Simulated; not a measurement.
## Run report: CH$_{7}$ClSn, molecular dynamics (part 1 of 4)

System: CH$_{7}$ClSn.
Method: RHF/def2-SVP.

It belongs to a series of runs on one base structure; here: dynamics from the highest image of the converged band. Figures and captions count atoms from 1; the log counts them from 0 in places.

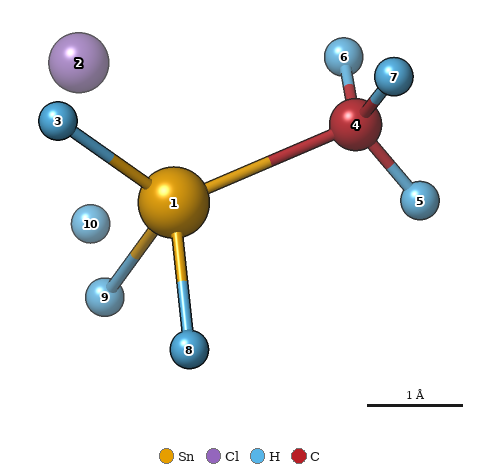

*The input geometry (ball-and-stick view, seen at a tilt; atoms are numbered from 1 in the order of the input). Sticks mark near contacts.*

Bond lengths as drawn: C–H 1.09 Å, C–Sn 2.14 Å and H–Sn 1.69 to 1.98 Å.

Input file
```yaml
crystal:
  periodic: [false, false, false]
  atoms:
    - { symbol: Sn, position_ang: [-0.308472, -0.075434, -0.200164] }
    - { symbol: Cl, position_ang: [-0.428226, 0.950134, 2.587591] }
    - { symbol: H, position_ang: [1.276511, -0.464256, 0.227738] }
    - { symbol: C, position_ang: [-0.938051, 1.880436, -0.787341] }
    - { symbol: H, position_ang: [-1.933965, 1.828938, -1.2249] }
    - { symbol: H, position_ang: [-0.940522, 2.519465, 0.091177] }
    - { symbol: H, position_ang: [-0.240938, 2.271106, -1.529708] }
    - { symbol: H, position_ang: [-0.900774, -1.265901, -1.29457] }
    - { symbol: H, position_ang: [-1.596854, -0.850448, 1.086066] }
    - { symbol: H, position_ang: [-1.299512, -0.288537, 1.707111] }
basis:
  gaussian: { orbitals: def2-SVP }
hamiltonian:
  xc: hf
md:
  timestep: 0.5
  n_steps: 200
  ensemble: nve
  temperature: 300.0
  initial_velocities: maxwell_boltzmann
  seed: 7778
```

Machine: 1 thread of Intel Xeon (Sapphire Rapids), 32 GiB of memory available, shared host.

Command:
```bash
dft run input.yaml --threads 1 --pin off --max-ram 2048MiB --backend cpu --events-out ev --progress --plain --runs-dir out
```

What the program printed
```
Engine: dft, x86_64-unknown-linux-gnu
Functional definition: HF
  exchange = exact_x
  correlation = 0
1084 factors; integrals over basis functions are off by at most 3.3e-4 eV
mean field evaluation 1: about -19440.7950 eV, gradient 2.6e1 eV
mean field evaluation 2: about -19440.8810 eV, gradient 2.6e1 eV
mean field evaluation 4: about -19443.0887 eV, gradient 2.1e0 eV
mean field evaluation 8: about -19443.1128 eV, gradient 1.3e-1 eV
mean field -19443.11288355 eV, -714.5212194554 hartree, gradient 8.2e-5 eV, S^2 0.000000; 0 other end points of the search recorded, 0 dependent functions left out
the calculation of the forces begins
reference -19443.11288355 eV, -714.5212194554 hartree; 26, 26 occupied and 67, 67 virtual orbitals, 1084 factors
md step     0: t =     0.00 fs  T =   300.0 K  F+E_penalty+E_count = -19443.11288355 eV  E_kin = 0.310224 eV  conserved = -19442.80265956 eV  (35 SCF iters)
these checks for a lower state are left out or cut short: starts, cluster_reference, orbital_swaps, neighbouring_geometries, increment
1084 factors; integrals over basis functions are off by at most 3.2e-4 eV
mean field evaluation 16: about -19443.1073 eV, gradient 5.4e-4 eV
mean field -19443.10728011 eV, -714.5210135326 hartree, gradient 8.3e-5 eV, S^2 0.000000; 0 other end points of the search recorded, 0 dependent functions left out
the calculation of the forces begins
reference -19443.10728011 eV, -714.5210135326 hartree; 26, 26 occupied and 67, 67 virtual orbitals, 1084 factors
md step     1: t =     0.50 fs  T =   294.6 K  F+E_penalty+E_count = -19443.10728011 eV  E_kin = 0.304654 eV  conserved = -19442.80262569 eV  (34 SCF iters)
[... from here on the SCF iterations and repeated set-up lines of each step are left out, up to the last step ...]
md step     2: t =     1.00 fs  T =   278.5 K  F+E_penalty+E_count = -19443.09047843 eV  E_kin = 0.287986 eV  conserved = -19442.80249224 eV  (34 SCF iters)
md step     3: t =     1.50 fs  T =   253.7 K  F+E_penalty+E_count = -19443.06464824 eV  E_kin = 0.262369 eV  conserved = -19442.80227962 eV  (34 SCF iters)
md step     4: t =     2.00 fs  T =   223.5 K  F+E_penalty+E_count = -19443.03319110 eV  E_kin = 0.231167 eV  conserved = -19442.80202457 eV  (34 SCF iters)
md step     5: t =     2.50 fs  T =   191.9 K  F+E_penalty+E_count = -19443.00016208 eV  E_kin = 0.198391 eV  conserved = -19442.80177108 eV  (35 SCF iters)
md step     6: t =     3.00 fs  T =   162.5 K  F+E_penalty+E_count = -19442.96958107 eV  E_kin = 0.168021 eV  conserved = -19442.80156035 eV  (34 SCF iters)
md step     7: t =     3.50 fs  T =   138.6 K  F+E_penalty+E_count = -19442.94479437 eV  E_kin = 0.143374 eV  conserved = -19442.80142025 eV  (27 SCF iters)
md step     8: t =     4.00 fs  T =   122.5 K  F+E_penalty+E_count = -19442.92803296 eV  E_kin = 0.126671 eV  conserved = -19442.80136197 eV  (26 SCF iters)
md step     9: t =     4.50 fs  T =   114.9 K  F+E_penalty+E_count = -19442.92024140 eV  E_kin = 0.118863 eV  conserved = -19442.80137847 eV  (27 SCF iters)
md step    10: t =     5.00 fs  T =   115.8 K  F+E_penalty+E_count = -19442.92118487 eV  E_kin = 0.119736 eV  conserved = -19442.80144900 eV  (26 SCF iters)
md step    11: t =     5.50 fs  T =   124.0 K  F+E_penalty+E_count = -19442.92976565 eV  E_kin = 0.128218 eV  conserved = -19442.80154724 eV  (34 SCF iters)
md step    12: t =     6.00 fs  T =   138.1 K  F+E_penalty+E_count = -19442.94443296 eV  E_kin = 0.142785 eV  conserved = -19442.80164799 eV  (34 SCF iters)
md step    13: t =     6.50 fs  T =   156.5 K  F+E_penalty+E_count = -19442.96357051 eV  E_kin = 0.161837 eV  conserved = -19442.80173369 eV  (34 SCF iters)
md step    14: t =     7.00 fs  T =   177.9 K  F+E_penalty+E_count = -19442.98577300 eV  E_kin = 0.183977 eV  conserved = -19442.80179590 eV  (34 SCF iters)
md step    15: t =     7.50 fs  T =   201.3 K  F+E_penalty+E_count = -19443.00998731 eV  E_kin = 0.208155 eV  conserved = -19442.80183269 eV  (34 SCF iters)
md step    16: t =     8.00 fs  T =   226.0 K  F+E_penalty+E_count = -19443.03555546 eV  E_kin = 0.233712 eV  conserved = -19442.80184381 eV  (34 SCF iters)
md step    17: t =     8.50 fs  T =   251.8 K  F+E_penalty+E_count = -19443.06223242 eV  E_kin = 0.260406 eV  conserved = -19442.80182605 eV  (34 SCF iters)
md step    18: t =     9.00 fs  T =   279.0 K  F+E_penalty+E_count = -19443.09024848 eV  E_kin = 0.288477 eV  conserved = -19442.80177132 eV  (33 SCF iters)
md step    19: t =     9.50 fs  T =   308.3 K  F+E_penalty+E_count = -19443.12044479 eV  E_kin = 0.318776 eV  conserved = -19442.80166858 eV  (33 SCF iters)
md step    20: t =    10.00 fs  T =   341.3 K  F+E_penalty+E_count = -19443.15445020 eV  E_kin = 0.352940 eV  conserved = -19442.80151030 eV  (32 SCF iters)
md step    21: t =    10.50 fs  T =   380.5 K  F+E_penalty+E_count = -19443.19480425 eV  E_kin = 0.393502 eV  conserved = -19442.80130269 eV  (35 SCF iters)
md step    22: t =    11.00 fs  T =   429.2 K  F+E_penalty+E_count = -19443.24487917 eV  E_kin = 0.443800 eV  conserved = -19442.80107955 eV  (32 SCF iters)
md step    23: t =    11.50 fs  T =   490.8 K  F+E_penalty+E_count = -19443.30840087 eV  E_kin = 0.507478 eV  conserved = -19442.80092252 eV  (30 SCF iters)
md step    24: t =    12.00 fs  T =   568.0 K  F+E_penalty+E_count = -19443.38829469 eV  E_kin = 0.587311 eV  conserved = -19442.80098410 eV  (31 SCF iters)
md step    25: t =    12.50 fs  T =   660.5 K  F+E_penalty+E_count = -19443.48453709 eV  E_kin = 0.683033 eV  conserved = -19442.80150446 eV  (31 SCF iters)
md step    26: t =    13.00 fs  T =   762.1 K  F+E_penalty+E_count = -19443.59084135 eV  E_kin = 0.788067 eV  conserved = -19442.80277443 eV  (30 SCF iters)
md step    27: t =    13.50 fs  T =   856.6 K  F+E_penalty+E_count = -19443.69081243 eV  E_kin = 0.885843 eV  conserved = -19442.80496975 eV  (31 SCF iters)
md step    28: t =    14.00 fs  T =   917.1 K  F+E_penalty+E_count = -19443.75615552 eV  E_kin = 0.948378 eV  conserved = -19442.80777772 eV  (29 SCF iters)
md step    29: t =    14.50 fs  T =   911.4 K  F+E_penalty+E_count = -19443.75239717 eV  E_kin = 0.942470 eV  conserved = -19442.80992687 eV  (29 SCF iters)
md step    30: t =    15.00 fs  T =   821.1 K  F+E_penalty+E_count = -19443.65834983 eV  E_kin = 0.849107 eV  conserved = -19442.80924299 eV  (29 SCF iters)
md step    31: t =    15.50 fs  T =   669.3 K  F+E_penalty+E_count = -19443.49655368 eV  E_kin = 0.692161 eV  conserved = -19442.80439255 eV  (29 SCF iters)
md step    32: t =    16.00 fs  T =   531.7 K  F+E_penalty+E_count = -19443.34779974 eV  E_kin = 0.549857 eV  conserved = -19442.79794237 eV  (29 SCF iters)
md step    33: t =    16.50 fs  T =   497.1 K  F+E_penalty+E_count = -19443.30981774 eV  E_kin = 0.514092 eV  conserved = -19442.79572543 eV  (30 SCF iters)
md step    34: t =    17.00 fs  T =   595.4 K  F+E_penalty+E_count = -19443.41551021 eV  E_kin = 0.615643 eV  conserved = -19442.79986671 eV  (29 SCF iters)
md step    35: t =    17.50 fs  T =   771.9 K  F+E_penalty+E_count = -19443.60412745 eV  E_kin = 0.798254 eV  conserved = -19442.80587366 eV  (30 SCF iters)
md step    36: t =    18.00 fs  T =   941.4 K  F+E_penalty+E_count = -19443.78254433 eV  E_kin = 0.973517 eV  conserved = -19442.80902717 eV  (30 SCF iters)
md step    37: t =    18.50 fs  T =  1049.9 K  F+E_penalty+E_count = -19443.89442447 eV  E_kin = 1.085630 eV  conserved = -19442.80879450 eV  (30 SCF iters)
md step    38: t =    19.00 fs  T =  1089.5 K  F+E_penalty+E_count = -19443.93358086 eV  E_kin = 1.126624 eV  conserved = -19442.80695674 eV  (30 SCF iters)
md step    39: t =    19.50 fs  T =  1079.3 K  F+E_penalty+E_count = -19443.92112115 eV  E_kin = 1.116087 eV  conserved = -19442.80503379 eV  (30 SCF iters)
md step    40: t =    20.00 fs  T =  1043.6 K  F+E_penalty+E_count = -19443.88277538 eV  E_kin = 1.079153 eV  conserved = -19442.80362269 eV  (31 SCF iters)
md step    41: t =    20.50 fs  T =  1001.7 K  F+E_penalty+E_count = -19443.83861237 eV  E_kin = 1.035874 eV  conserved = -19442.80273871 eV  (32 SCF iters)
md step    42: t =    21.00 fs  T =   966.5 K  F+E_penalty+E_count = -19443.80165641 eV  E_kin = 0.999447 eV  conserved = -19442.80220928 eV  (32 SCF iters)
md step    43: t =    21.50 fs  T =   945.7 K  F+E_penalty+E_count = -19443.77982911 eV  E_kin = 0.977950 eV  conserved = -19442.80187863 eV  (33 SCF iters)
md step    44: t =    22.00 fs  T =   944.2 K  F+E_penalty+E_count = -19443.77801472 eV  E_kin = 0.976345 eV  conserved = -19442.80166928 eV  (32 SCF iters)
md step    45: t =    22.50 fs  T =   964.7 K  F+E_penalty+E_count = -19443.79912496 eV  E_kin = 0.997538 eV  conserved = -19442.80158726 eV  (34 SCF iters)
md step    46: t =    23.00 fs  T =  1007.9 K  F+E_penalty+E_count = -19443.84399425 eV  E_kin = 1.042282 eV  conserved = -19442.80171208 eV  (33 SCF iters)
md step    47: t =    23.50 fs  T =  1071.5 K  F+E_penalty+E_count = -19443.91022223 eV  E_kin = 1.108037 eV  conserved = -19442.80218540 eV  (32 SCF iters)
md step    48: t =    24.00 fs  T =  1147.9 K  F+E_penalty+E_count = -19443.99016867 eV  E_kin = 1.186983 eV  conserved = -19442.80318521 eV  (31 SCF iters)
md step    49: t =    24.50 fs  T =  1222.1 K  F+E_penalty+E_count = -19444.06859902 eV  E_kin = 1.263757 eV  conserved = -19442.80484185 eV  (30 SCF iters)
md step    50: t =    25.00 fs  T =  1271.0 K  F+E_penalty+E_count = -19444.12137843 eV  E_kin = 1.314341 eV  conserved = -19442.80703702 eV  (30 SCF iters)
md step    51: t =    25.50 fs  T =  1266.2 K  F+E_penalty+E_count = -19444.11835037 eV  E_kin = 1.309303 eV  conserved = -19442.80904767 eV  (29 SCF iters)
md step    52: t =    26.00 fs  T =  1185.7 K  F+E_penalty+E_count = -19444.03537981 eV  E_kin = 1.226105 eV  conserved = -19442.80927504 eV  (30 SCF iters)
md step    53: t =    26.50 fs  T =  1036.8 K  F+E_penalty+E_count = -19443.87810558 eV  E_kin = 1.072169 eV  conserved = -19442.80593660 eV  (28 SCF iters)
md step    54: t =    27.00 fs  T =   875.5 K  F+E_penalty+E_count = -19443.70491550 eV  E_kin = 0.905346 eV  conserved = -19442.79956937 eV  (29 SCF iters)
md step    55: t =    27.50 fs  T =   791.9 K  F+E_penalty+E_count = -19443.61377752 eV  E_kin = 0.818893 eV  conserved = -19442.79488478 eV  (29 SCF iters)
md step    56: t =    28.00 fs  T =   847.8 K  F+E_penalty+E_count = -19443.67332807 eV  E_kin = 0.876740 eV  conserved = -19442.79658780 eV  (29 SCF iters)
md step    57: t =    28.50 fs  T =  1020.9 K  F+E_penalty+E_count = -19443.85872764 eV  E_kin = 1.055738 eV  conserved = -19442.80298955 eV  (30 SCF iters)
md step    58: t =    29.00 fs  T =  1224.3 K  F+E_penalty+E_count = -19444.07443585 eV  E_kin = 1.265988 eV  conserved = -19442.80844806 eV  (30 SCF iters)
md step    59: t =    29.50 fs  T =  1376.0 K  F+E_penalty+E_count = -19444.23306450 eV  E_kin = 1.422917 eV  conserved = -19442.81014770 eV  (29 SCF iters)
md step    60: t =    30.00 fs  T =  1441.8 K  F+E_penalty+E_count = -19444.29999998 eV  E_kin = 1.490980 eV  conserved = -19442.80901967 eV  (30 SCF iters)
md step    61: t =    30.50 fs  T =  1429.1 K  F+E_penalty+E_count = -19444.28471763 eV  E_kin = 1.477781 eV  conserved = -19442.80693648 eV  (31 SCF iters)
md step    62: t =    31.00 fs  T =  1363.1 K  F+E_penalty+E_count = -19444.21463598 eV  E_kin = 1.409578 eV  conserved = -19442.80505790 eV  (31 SCF iters)
md step    63: t =    31.50 fs  T =  1270.0 K  F+E_penalty+E_count = -19444.11701384 eV  E_kin = 1.313278 eV  conserved = -19442.80373582 eV  (30 SCF iters)
md step    64: t =    32.00 fs  T =  1169.6 K  F+E_penalty+E_count = -19444.01239546 eV  E_kin = 1.209507 eV  conserved = -19442.80288802 eV  (32 SCF iters)
md step    65: t =    32.50 fs  T =  1076.0 K  F+E_penalty+E_count = -19443.91491560 eV  E_kin = 1.112623 eV  conserved = -19442.80229239 eV  (32 SCF iters)
md step    66: t =    33.00 fs  T =   999.3 K  F+E_penalty+E_count = -19443.83509078 eV  E_kin = 1.033341 eV  conserved = -19442.80174949 eV  (31 SCF iters)
md step    67: t =    33.50 fs  T =   949.0 K  F+E_penalty+E_count = -19443.78247315 eV  E_kin = 0.981294 eV  conserved = -19442.80117902 eV  (32 SCF iters)
md step    68: t =    34.00 fs  T =   934.1 K  F+E_penalty+E_count = -19443.76661037 eV  E_kin = 0.965930 eV  conserved = -19442.80067992 eV  (35 SCF iters)
md step    69: t =    34.50 fs  T =   962.1 K  F+E_penalty+E_count = -19443.79540604 eV  E_kin = 0.994867 eV  conserved = -19442.80053927 eV  (31 SCF iters)
md step    70: t =    35.00 fs  T =  1034.4 K  F+E_penalty+E_count = -19443.87083681 eV  E_kin = 1.069688 eV  conserved = -19442.80114857 eV  (32 SCF iters)
md step    71: t =    35.50 fs  T =  1141.6 K  F+E_penalty+E_count = -19443.98335003 eV  E_kin = 1.180532 eV  conserved = -19442.80281844 eV  (30 SCF iters)
md step    72: t =    36.00 fs  T =  1259.4 K  F+E_penalty+E_count = -19444.10779436 eV  E_kin = 1.302273 eV  conserved = -19442.80552175 eV  (35 SCF iters)
md step    73: t =    36.50 fs  T =  1350.3 K  F+E_penalty+E_count = -19444.20490636 eV  E_kin = 1.396351 eV  conserved = -19442.80855561 eV  (35 SCF iters)
md step    74: t =    37.00 fs  T =  1375.9 K  F+E_penalty+E_count = -19444.23305846 eV  E_kin = 1.422749 eV  conserved = -19442.81030913 eV  (34 SCF iters)
md step    75: t =    37.50 fs  T =  1319.1 K  F+E_penalty+E_count = -19444.17279554 eV  E_kin = 1.364091 eV  conserved = -19442.80870441 eV  (35 SCF iters)
md step    76: t =    38.00 fs  T =  1210.8 K  F+E_penalty+E_count = -19444.05535777 eV  E_kin = 1.252049 eV  conserved = -19442.80330853 eV  (34 SCF iters)
md step    77: t =    38.50 fs  T =  1127.8 K  F+E_penalty+E_count = -19443.96409337 eV  E_kin = 1.166282 eV  conserved = -19442.79781097 eV  (34 SCF iters)
md step    78: t =    39.00 fs  T =  1142.4 K  F+E_penalty+E_count = -19443.97890353 eV  E_kin = 1.181300 eV  conserved = -19442.79760387 eV  (35 SCF iters)
md step    79: t =    39.50 fs  T =  1256.3 K  F+E_penalty+E_count = -19444.10205220 eV  E_kin = 1.299154 eV  conserved = -19442.80289773 eV  (35 SCF iters)
md step    80: t =    40.00 fs  T =  1399.1 K  F+E_penalty+E_count = -19444.25528017 eV  E_kin = 1.446790 eV  conserved = -19442.80849023 eV  (35 SCF iters)
md step    81: t =    40.50 fs  T =  1489.9 K  F+E_penalty+E_count = -19444.35120343 eV  E_kin = 1.540634 eV  conserved = -19442.81056960 eV  (36 SCF iters)
md step    82: t =    41.00 fs  T =  1490.3 K  F+E_penalty+E_count = -19444.35046950 eV  E_kin = 1.541100 eV  conserved = -19442.80936995 eV  (35 SCF iters)
md step    83: t =    41.50 fs  T =  1408.6 K  F+E_penalty+E_count = -19444.26339338 eV  E_kin = 1.456619 eV  conserved = -19442.80677484 eV  (35 SCF iters)
md step    84: t =    42.00 fs  T =  1276.8 K  F+E_penalty+E_count = -19444.12451669 eV  E_kin = 1.320313 eV  conserved = -19442.80420332 eV  (35 SCF iters)
md step    85: t =    42.50 fs  T =  1130.2 K  F+E_penalty+E_count = -19443.97099205 eV  E_kin = 1.168761 eV  conserved = -19442.80223100 eV  (35 SCF iters)
md step    86: t =    43.00 fs  T =   997.7 K  F+E_penalty+E_count = -19443.83265439 eV  E_kin = 1.031736 eV  conserved = -19442.80091808 eV  (37 SCF iters)
md step    87: t =    43.50 fs  T =   899.2 K  F+E_penalty+E_count = -19443.73002464 eV  E_kin = 0.929881 eV  conserved = -19442.80014339 eV  (37 SCF iters)
md step    88: t =    44.00 fs  T =   846.9 K  F+E_penalty+E_count = -19443.67552250 eV  E_kin = 0.875749 eV  conserved = -19442.79977333 eV  (27 SCF iters)
md step    89: t =    44.50 fs  T =   846.6 K  F+E_penalty+E_count = -19443.67517527 eV  E_kin = 0.875444 eV  conserved = -19442.79973089 eV  (36 SCF iters)
md step    90: t =    45.00 fs  T =   899.0 K  F+E_penalty+E_count = -19443.72966108 eV  E_kin = 0.929647 eV  conserved = -19442.80001364 eV  (33 SCF iters)
md step    91: t =    45.50 fs  T =   999.6 K  F+E_penalty+E_count = -19443.83433684 eV  E_kin = 1.033643 eV  conserved = -19442.80069362 eV  (33 SCF iters)
md step    92: t =    46.00 fs  T =  1137.6 K  F+E_penalty+E_count = -19443.97824941 eV  E_kin = 1.176348 eV  conserved = -19442.80190173 eV  (31 SCF iters)
md step    93: t =    46.50 fs  T =  1294.5 K  F+E_penalty+E_count = -19444.14241337 eV  E_kin = 1.338636 eV  conserved = -19442.80377744 eV  (30 SCF iters)
md step    94: t =    47.00 fs  T =  1442.7 K  F+E_penalty+E_count = -19444.29823510 eV  E_kin = 1.491899 eV  conserved = -19442.80633592 eV  (30 SCF iters)
md step    95: t =    47.50 fs  T =  1546.4 K  F+E_penalty+E_count = -19444.40826844 eV  E_kin = 1.599093 eV  conserved = -19442.80917557 eV  (31 SCF iters)
md step    96: t =    48.00 fs  T =  1569.0 K  F+E_penalty+E_count = -19444.43357424 eV  E_kin = 1.622474 eV  conserved = -19442.81109983 eV  (30 SCF iters)
md step    97: t =    48.50 fs  T =  1491.5 K  F+E_penalty+E_count = -19444.35253996 eV  E_kin = 1.542376 eV  conserved = -19442.81016405 eV  (30 SCF iters)
md step    98: t =    49.00 fs  T =  1337.5 K  F+E_penalty+E_count = -19444.18831498 eV  E_kin = 1.383049 eV  conserved = -19442.80526594 eV  (30 SCF iters)
md step    99: t =    49.50 fs  T =  1181.0 K  F+E_penalty+E_count = -19444.02024332 eV  E_kin = 1.221278 eV  conserved = -19442.79896525 eV  (30 SCF iters)
md step   100: t =    50.00 fs  T =  1108.4 K  F+E_penalty+E_count = -19443.94298369 eV  E_kin = 1.146179 eV  conserved = -19442.79680474 eV  (29 SCF iters)
md step   101: t =    50.50 fs  T =  1149.2 K  F+E_penalty+E_count = -19443.98903182 eV  E_kin = 1.188333 eV  conserved = -19442.80069886 eV  (29 SCF iters)
md step   102: t =    51.00 fs  T =  1253.8 K  F+E_penalty+E_count = -19444.10277295 eV  E_kin = 1.296531 eV  conserved = -19442.80624178 eV  (29 SCF iters)
md step   103: t =    51.50 fs  T =  1345.4 K  F+E_penalty+E_count = -19444.20008921 eV  E_kin = 1.391205 eV  conserved = -19442.80888408 eV  (29 SCF iters)
md step   104: t =    52.00 fs  T =  1379.1 K  F+E_penalty+E_count = -19444.23434250 eV  E_kin = 1.426127 eV  conserved = -19442.80821567 eV  (29 SCF iters)
md step   105: t =    52.50 fs  T =  1355.1 K  F+E_penalty+E_count = -19444.20741181 eV  E_kin = 1.401285 eV  conserved = -19442.80612689 eV  (30 SCF iters)
md step   106: t =    53.00 fs  T =  1296.8 K  F+E_penalty+E_count = -19444.14516916 eV  E_kin = 1.340971 eV  conserved = -19442.80419770 eV  (31 SCF iters)
```

Cost: the run behind this (10 atoms in its input) took 6.7 min of wall time on one thread of Intel Xeon Platinum 8488C (Sapphire Rapids). The machine was shared with other jobs. The program was a development build.
